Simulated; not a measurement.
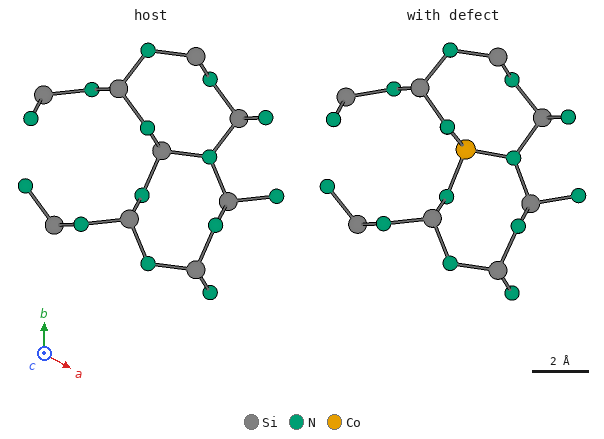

Left: perfect Si3N4. Right: the same region with one point defect, after relaxing the atoms in a supercell of 42 sites. A ball-and-stick model of the atoms within 5.4 Å of one point, in a slice 5.0 Å thick across the line of sight, seen along the c axis.

All numbers below come from DFT, PBEsol, PAW, plane waves. Settings: plane-wave cutoff 420 eV; k-point mesh 1 × 1 × 1; mesh shifted by (0.25, 0.25, 0.25); collinear spin. Fermi-Dirac smearing of 0.01 eV. The axes drawn are those of the host's conventional cell.

Question: Which defect is it?

Answer: A silicon atom is replaced by cobalt.

The charge state of the cell is 0.

Question: How does the lattice respond?

Answer: In the host the Si atom has 4 N at 1.73 to 1.74 Å; the Co atom ends with 4 N at 1.74 to 1.83 Å. Of the host's atoms, a nitrogen atom moves furthest from its site, by 0.10 Å. The Co atom itself moves 0.08 Å from where it was put. The cell's net moment is 1.00 μB.

Limits of the set-up: the periodic images lie only 7.6 Å apart, so the values are limited by the cell's size.

Run time: the PBEsol relaxation behind this (42 atoms in its input) took 48 s (wall time) on 7 threads of Arm Neoverse V2. The command was `dft run in.yaml --threads 7 --pin off --max-ram 13300MiB --runs-dir r --events-out ev --progress --plain`. The machine was shared, and the program was a development build.
